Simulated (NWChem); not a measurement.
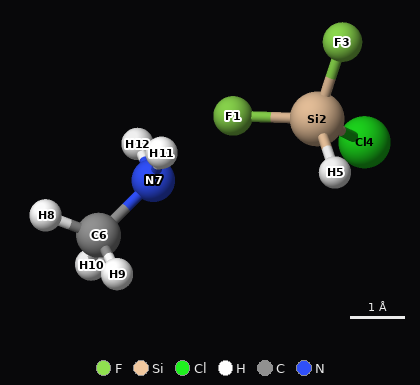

Fig. 1: The input geometry (ball-and-stick view, seen at a tilt; atoms are numbered from 1 in the order of the input). Bond lengths as drawn: Cl–Si 2.02 Å, C–H 1.09 to 1.10 Å, C–N 1.45 Å, F–Si 1.58 Å, H–N 1.01 Å and H–Si 1.46 Å.

# Single-point calculation of CH$_{6}$ClF$_{2}$NSi

The run: single-point calculation of CH$_{6}$ClF$_{2}$NSi. Method and program: HF/cc-pVDZ, RHF (NWChem 7.3.0).

Input:
```
start calc
memory total 2200 mb

geometry units angstroms noautosym nocenter noautoz
  F     -0.349580    -0.606640     1.428360
  Si     0.085920     0.014560     0.046060
  F     -0.043480     1.581560     0.164760
  Cl    -1.167480    -0.641240    -1.393240
  H      1.474620    -0.348240    -0.245940
  C      2.047800    -2.741100     3.657570
  N      1.591260    -1.545120     2.970320
  H      2.030590    -2.688660     4.756010
  H      3.071890    -2.966190     3.351170
  H      1.431010    -3.590360     3.355060
  H      2.157230    -0.747160     3.228670
  H      0.639210    -1.324410     3.232670
end

basis "ao basis" spherical bse
  * library cc-pVDZ
end

scf
  thresh 1e-08
  maxiter 80
  noprint "final vectors analysis"
end

task scf energy
```

Hardware: 1 thread of Intel Xeon (Emerald Rapids), 16 GiB of memory available, shared host.

Launched with:
```bash
nwchem calc.nw > calc.out
```

The program's output:
```
Northwest Computational Chemistry Package (NWChem) 7.3.0
             --------------------------------------------------------

           Job information
           ---------------

    nwchem branch   = 7.3.0
    use scalapack   = T
    input           = calc.nw
    prefix          = calc.
    data base       = ./calc.db
    status          = startup
    nproc           =        1

           Memory information
           ------------------

    heap     =     72089594 doubles =      550.0 Mbytes
    stack    =     72089599 doubles =      550.0 Mbytes
    global   =    144179200 doubles =     1100.0 Mbytes (distinct from heap & stack)
    total    =    288358393 doubles =     2200.0 Mbytes
    verify   = yes
    hardfail = no

           Directory information
           ---------------------

  0 permanent = .
  0 scratch   = .

                                NWChem Input Module
                                -------------------

 Scaling coordinates for geometry "geometry" by  1.889725989
 (inverse scale =  0.529177249)

                             Geometry "geometry" -> ""
                             -------------------------

 Output coordinates in angstroms (scale by  1.889725989 to convert to a.u.)

  No.       Tag          Charge          X              Y              Z
 ---- ---------------- ---------- -------------- -------------- --------------
    1 F                    9.0000    -0.34958000    -0.60664000     1.42836000
    2 Si                  14.0000     0.08592000     0.01456000     0.04606000
    3 F                    9.0000    -0.04348000     1.58156000     0.16476000
    4 Cl                  17.0000    -1.16748000    -0.64124000    -1.39324000
    5 H                    1.0000     1.47462000    -0.34824000    -0.24594000
    6 C                    6.0000     2.04780000    -2.74110000     3.65757000
    7 N                    7.0000     1.59126000    -1.54512000     2.97032000
    8 H                    1.0000     2.03059000    -2.68866000     4.75601000
    9 H                    1.0000     3.07189000    -2.96619000     3.35117000
   10 H                    1.0000     1.43101000    -3.59036000     3.35506000
   11 H                    1.0000     2.15723000    -0.74716000     3.22867000
   12 H                    1.0000     0.63921000    -1.32441000     3.23267000

      Atomic Mass
      -----------

      F                 18.998400
      Si                27.976930
      Cl                34.968850
      H                  1.007825
      C                 12.000000
      N                 14.003070

 Effective nuclear repulsion energy (a.u.)     378.2756068742

            Nuclear Dipole moment (a.u.)
            ----------------------------
        X                 Y               Z
 ---------------- ---------------- ----------------
    22.7680801145   -77.1961003184    97.7236646091

            XYZ format geometry
            -------------------
    12
 geometry
 F                    -0.34958000    -0.60664000     1.42836000
 Si                    0.08592000     0.01456000     0.04606000
 F                    -0.04348000     1.58156000     0.16476000
 Cl                   -1.16748000    -0.64124000    -1.39324000
 H                     1.47462000    -0.34824000    -0.24594000
 C                     2.04780000    -2.74110000     3.65757000
 N                     1.59126000    -1.54512000     2.97032000
 H                     2.03059000    -2.68866000     4.75601000
 H                     3.07189000    -2.96619000     3.35117000
 H                     1.43101000    -3.59036000     3.35506000
 H                     2.15723000    -0.74716000     3.22867000
 H                     0.63921000    -1.32441000     3.23267000

 ==============================================================================
                                internuclear distances
 ------------------------------------------------------------------------------
       center one      |      center two      | atomic units |  angstroms
 ------------------------------------------------------------------------------
    2 Si               |   1 F                |     2.97972  |     1.57680
    3 F                |   2 Si               |     2.97973  |     1.57681
    4 Cl               |   2 Si               |     3.81363  |     2.01809
    5 H                |   2 Si               |     2.76790  |     1.46471
    7 N                |   6 C                |     2.74571  |     1.45297
    8 H                |   6 C                |     2.07837  |     1.09983
    9 H                |   6 C                |     2.06431  |     1.09239
   10 H                |   6 C                |     2.06420  |     1.09233
   11 H                |   7 N                |     1.91209  |     1.01183
   12 H                |   7 N                |     1.91221  |     1.01190
 ------------------------------------------------------------------------------
                         number of included internuclear distances:         10
 ==============================================================================

 ==============================================================================
                                 internuclear angles
 ------------------------------------------------------------------------------
        center 1       |       center 2       |       center 3       |  degrees
 ------------------------------------------------------------------------------
    1 F                |   2 Si               |   3 F                |   107.63
    1 F                |   2 Si               |   4 Cl               |   109.01
    1 F                |   2 Si               |   5 H                |   109.82
    3 F                |   2 Si               |   4 Cl               |   109.01
    3 F                |   2 Si               |   5 H                |   109.81
    4 Cl               |   2 Si               |   5 H                |   111.48
    7 N                |   6 C                |   8 H                |   115.36
    7 N                |   6 C                |   9 H                |   109.36
    7 N                |   6 C                |  10 H                |   109.36
    8 H                |   6 C                |   9 H                |   107.74
    8 H                |   6 C                |  10 H                |   107.75
    9 H                |   6 C                |  10 H                |   106.95
    6 C                |   7 N                |  11 H                |   110.65
    6 C                |   7 N                |  12 H                |   110.64
   11 H                |   7 N                |  12 H                |   106.74
 ------------------------------------------------------------------------------
                            number of included internuclear angles:         15
 ==============================================================================

 Summary of "ao basis" -> "" (spherical)
 ------------------------------------------------------------------------------
       Tag                 Description            Shells   Functions and Types
 ---------------- ------------------------------  ------  ---------------------
 *                          cc-pVDZ                   on all atoms

                      Basis "ao basis" -> "ao basis" (spherical)
                      -----
  [basis functions not shown]

 Summary of "ao basis" -> "ao basis" (spherical)
 ------------------------------------------------------------------------------
       Tag                 Description            Shells   Functions and Types
 ---------------- ------------------------------  ------  ---------------------
 F                          cc-pVDZ                  6       14   3s2p1d
 Si                         cc-pVDZ                  8       18   4s3p1d
 Cl                         cc-pVDZ                  8       18   4s3p1d
 H                          cc-pVDZ                  3        5   2s1p
 C                          cc-pVDZ                  6       14   3s2p1d
 N                          cc-pVDZ                  6       14   3s2p1d

                                 NWChem SCF Module
                                 -----------------

  ao basis        = "ao basis"
  functions       =   122
  atoms           =    12
  closed shells   =    34
  open shells     =     0
  charge          =   0.00
  wavefunction    = RHF
  input vectors   = atomic
  output vectors  = ./calc.movecs
  use symmetry    = F
  symmetry adapt  = F

 Summary of "ao basis" -> "ao basis" (spherical)
 ------------------------------------------------------------------------------
       Tag                 Description            Shells   Functions and Types
 ---------------- ------------------------------  ------  ---------------------
 F                          cc-pVDZ                  6       14   3s2p1d
 Si                         cc-pVDZ                  8       18   4s3p1d
 Cl                         cc-pVDZ                  8       18   4s3p1d
 H                          cc-pVDZ                  3        5   2s1p
 C                          cc-pVDZ                  6       14   3s2p1d
 N                          cc-pVDZ                  6       14   3s2p1d

 Forming initial guess at       0.1s

      Superposition of Atomic Density Guess
      -------------------------------------

 Sum of atomic energies:       -1042.03989004

      Non-variational initial energy
      ------------------------------

 Total energy =   -1044.019016
 1-e energy   =   -2194.343451
 2-e energy   =     772.048828
 HOMO         =      -0.310330
 LUMO         =       0.085890

 Starting SCF solution at       1.9s

 ----------------------------------------------
         Quadratically convergent ROHF

 Convergence threshold     :          1.000E-08
 Maximum no. of iterations :           80
 Final Fock-matrix accuracy:          1.000E-10
 ----------------------------------------------

              iter       energy          gnorm     gmax       time
             ----- ------------------- --------- --------- --------
                 1    -1043.1938647728  1.26D+00  1.92D-01      5.9
                 2    -1043.2800977702  3.32D-01  7.88D-02     13.8
                 3    -1043.2889596923  1.73D-02  2.58D-03     23.1
                 4    -1043.2889958786  1.37D-04  2.95D-05     38.2
                 5    -1043.2889958814  8.82D-09  2.49D-09     67.6

       Final RHF  results
       ------------------

         Total SCF energy =  -1043.288995881388
      One-electron energy =  -2197.477513698357
      Two-electron energy =    775.912910942738
 Nuclear repulsion energy =    378.275606874231

        Time for solution =     65.8s

             Final eigenvalues
             -----------------

              1
    1 -104.8472
    2  -68.9256
    3  -26.3190
    4  -26.3151
    5  -15.5340
    6  -11.2449
    7  -10.5771
    8   -8.0442
    9   -8.0415
   10   -8.0415
   11   -6.2625
   12   -4.3710
   13   -4.3702
   14   -4.3677
   15   -1.6339
   16   -1.6127
   17   -1.1660
   18   -1.1279
   19   -0.8917
   20   -0.8133
   21   -0.7343
   22   -0.7171
   23   -0.7096
   24   -0.6794
   25   -0.6611
   26   -0.6498
   27   -0.6108
   28   -0.5981
   29   -0.5512
   30   -0.5342
   31   -0.5094
   32   -0.4943
   33   -0.4871
   34   -0.3826
   35    0.1763
   36    0.1802
   37    0.1937
   38    0.2024
   39    0.2418
   40    0.2534
   41    0.2613
   42    0.2736
   43    0.2993
   44    0.3750

 center of mass
 --------------
 x =   0.16846572 y =  -0.99152312 z =   1.22392504

 moments of inertia (a.u.)
 ------------------
        2105.287999541175         319.571911608219        -819.338361020021
         319.571911608219        1999.928914629595         576.149875896016
        -819.338361020021         576.149875896016        1233.617539763994

  Mulliken analysis of the total density
  --------------------------------------

    Atom       Charge   Shell Charges
 -----------   ------   -------------------------------------------------------
    1 F    9     9.41   2.00  0.89  1.03  3.34  2.14  0.00
    2 Si  14    12.82   2.00  2.01  0.70  0.09  6.00  1.17  0.26  0.59
    3 F    9     9.41   2.00  0.89  1.03  3.34  2.15  0.00
    4 Cl  17    17.25   2.00  2.01  0.93  0.98  6.00  3.07  2.24  0.02
    5 H    1     1.11   0.73  0.36  0.01
    6 C    6     5.94   2.00  0.65  0.37  2.00  0.83  0.09
    7 N    7     7.32   2.00  0.74  0.69  2.36  1.49  0.03
    8 H    1     0.99   0.77  0.20  0.03
    9 H    1     0.97   0.76  0.18  0.03
   10 H    1     0.97   0.76  0.18  0.03
   11 H    1     0.91   0.74  0.12  0.06
   12 H    1     0.89   0.73  0.11  0.06

       Multipole analysis of the density wrt the origin
       ------------------------------------------------

     L   x y z        total         open         nuclear
     -   - - -        -----         ----         -------
     0   0 0 0     -0.000000      0.000000     68.000000

     1   1 0 0      0.453686      0.000000     22.768080
     1   0 1 0     -0.124453      0.000000    -77.196100
     1   0 0 1      0.279426      0.000000     97.723665

     2   2 0 0    -35.668864      0.000000    321.829244
     2   1 1 0      0.369193      0.000000   -212.611305
     2   1 0 1      1.047748      0.000000    480.651940
     2   0 2 0    -38.587326      0.000000    449.819336
     2   0 1 1     -0.344447      0.000000   -442.521400
     2   0 0 2    -33.483030      0.000000    927.415374

 Task  times  cpu:       67.6s     wall:       67.6s
 Total times  cpu:       67.7s     wall:       67.7s
```

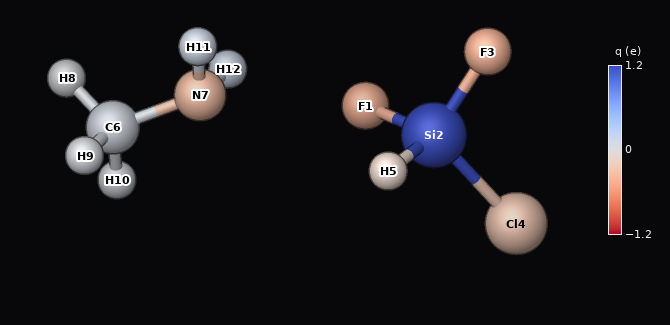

Fig. 2: Mulliken charges, as the colour of each atom (ball-and-stick view, seen at a tilt; atoms are numbered from 1 in the order of the input). By element: F −0.41, Si +1.18, Cl −0.25, H −0.11 to +0.11, C +0.06 and N −0.32 e.

Results in brief:

- outcome: converged
- total energy: −1043.288996 hartree
- basis functions: 122
- dipole moment: 1.39 D
- wall time: 68 s
- peak memory: 0.094 GiB
